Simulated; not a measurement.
# H2 (hydrogen) at CAM-B3LYP/cc-pVTZ

Aim: the vertical electron affinity of H2 (hydrogen) at CAM-B3LYP/cc-pVTZ, from 2 runs. 

The calculation is run with an electronic-structure code.

23 further runs of the same task are left out: 23 set aside as unsound or not needed.

**1. The system as given**

H2 has 2 atoms, charge 0, and is taken as a singlet. SMILES: `[H][H]`. The coordinates come from a PBE0-D4/def2-TZVP relaxation.

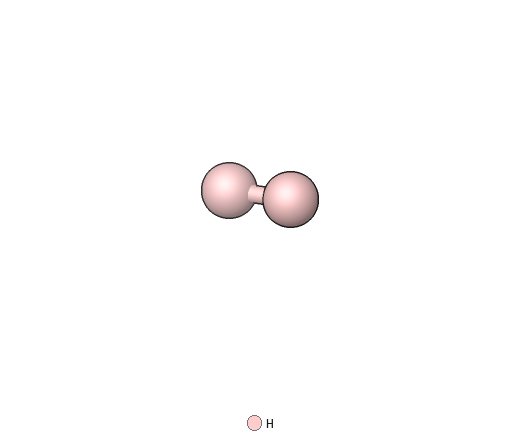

Viewed from a chosen angle; hydrogen pink.

**2. A single-point energy at CAM-B3LYP/cc-pVTZ**

Input file input.yaml:

```yaml
crystal:
  periodic: [false, false, false]
  atoms:
    - {symbol: H, position_ang: [0.319300, -0.099200, 0.165500]}
    - {symbol: H, position_ang: [-0.319300, 0.099200, -0.165500]}
basis:
  gaussian:
    orbitals: cc-pVTZ
hamiltonian:
  xc: {name: CAM-B3LYP}
accuracy: high
```

Started as:

```console
$ dft run input.yaml --threads 1 --pin off --max-ram 2610MiB --events-out events.jsonl --progress --plain --runs-dir runs
```

Standard output:

```text
Warning: RAYON_NUM_THREADS=1 ignored (pool sized by the plan → 1); use --threads N
Functional definition: CAM-B3LYP
  name "CAM-B3LYP"
  parameter alpha = 0.19
  parameter beta = 0.46
  parameter omega = 0.33/bohr
  parameter ac = 0.81
  exchange = (1 - alpha - beta)*b88_x + beta*b88_x_sr(omega) + alpha*exact_x + beta*exact_x_lr(omega)
  correlation = (1 - ac)*vwn5_c + ac*lyp_c
315 factors; integrals over basis functions are off by at most 2.9e-9 eV
105 factors; integrals over basis functions are off by at most 2.1e-9 eV
mean field evaluation 1: about -31.8554 eV, gradient 3.6e0 eV
mean field evaluation 2: about -31.8838 eV, gradient 2.2e-1 eV
mean field evaluation 4: about -31.8800 eV, gradient 2.2e-1 eV
mean field evaluation 8: about -31.8802 eV, gradient 2.9e-5 eV
mean field -31.88020229 eV, -1.1715758249 hartree, gradient 1.8e-8 eV, S^2 0.000000; 0 other end points of the search recorded, 0 dependent functions left out
reference -31.88021422 eV, -1.1715762634 hartree; 1, 1 occupied and 27, 27 virtual orbitals, 315 factors
Total energy: -31.88021422 eV, -1.1715762634 hartree
```

Run time: 0.28 s. Hardware: 1 thread of Arm Neoverse V1, shared host.

**3. The doublet anion**

Input file input.yaml:

```yaml
basis:
  gaussian: {orbitals: cc-pVTZ}
crystal:
  periodic: [false, false, false]
  atoms:
    - {symbol: H, position_ang: [0.319300, -0.099200, 0.165500]}
    - {symbol: H, position_ang: [-0.319300, 0.099200, -0.165500]}
total_charge: -1
magnetization: {spin_polarized: true, initial_magnetization: 1}
hamiltonian: {xc: {name: CAM-B3LYP}}
accuracy: high
```

Started as:

```console
$ dft run input.yaml --threads 1 --pin off --max-ram 2610MiB --events-out events.jsonl --progress --plain --runs-dir runs
```

Standard output:

```text
Warning: RAYON_NUM_THREADS=1 ignored (pool sized by the plan → 1); use --threads N
Functional definition: CAM-B3LYP
  name "CAM-B3LYP"
  parameter alpha = 0.19
  parameter beta = 0.46
  parameter omega = 0.33/bohr
  parameter ac = 0.81
  exchange = (1 - alpha - beta)*b88_x + beta*b88_x_sr(omega) + alpha*exact_x + beta*exact_x_lr(omega)
  correlation = (1 - ac)*vwn5_c + ac*lyp_c
315 factors; integrals over basis functions are off by at most 2.9e-9 eV
105 factors; integrals over basis functions are off by at most 2.1e-9 eV
mean field evaluation 1: about -27.8311 eV, gradient 4.9e0 eV
mean field evaluation 2: about -28.0542 eV, gradient 1.2e0 eV
mean field evaluation 4: about -28.0057 eV, gradient 3.6e-1 eV
mean field evaluation 8: about -28.0073 eV, gradient 1.0e-3 eV
mean field evaluation 16: about -28.0073 eV, gradient 6.7e-9 eV
mean field -28.00734006 eV, -1.0292507631 hartree, gradient 4.1e-9 eV, S^2 0.750921; 0 other end points of the search recorded, 0 dependent functions left out
reference -28.00735207 eV, -1.0292512044 hartree; 2, 1 occupied and 26, 27 virtual orbitals, 315 factors
Total energy: -28.00735207 eV, -1.0292512044 hartree
```

Wall time 0.52 s (1 thread of Arm Neoverse V1, shared host).

**4. Results**

At CAM-B3LYP/cc-pVTZ:

| quantity | value |
| --- | --- |
| singlet H2: total energy | -1.17158 Eh |
| doublet anion: total energy | -1.02925 Eh |
| doublet anion: ⟨S²⟩ | 0.751 |
| vertical electron affinity (to the doublet anion) | -3.873 eV |

What this shows: The anion lies 3.87 eV (89 kcal/mol) above the neutral: the electron isn't bound at this level, and such a value depends on the basis. Without diffuse functions anions come out too high.
